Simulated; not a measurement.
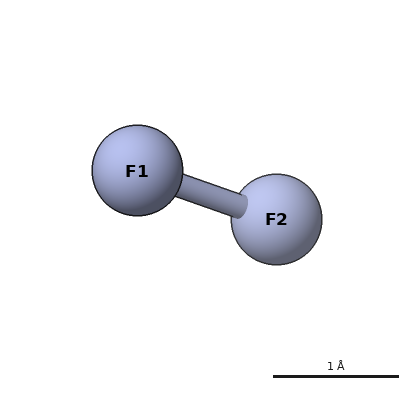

Atoms carry their numbers in the input. The geometry was computed by an optimisation with PBE0-D4/def2-TZVP. No frequency run is at hand to confirm it as a minimum.

Give the bond lengths.

| bond | length (Å) |
| --- | --- |
| F1–F2 | 1.376 |

Timing: the PBE0-D4/def2-TZVP relaxation behind this (2 atoms in its input) took 1.1 s of wall time on 2 threads of Arm Neoverse V1. The host was shared, so the time is rough. The program was a development build.
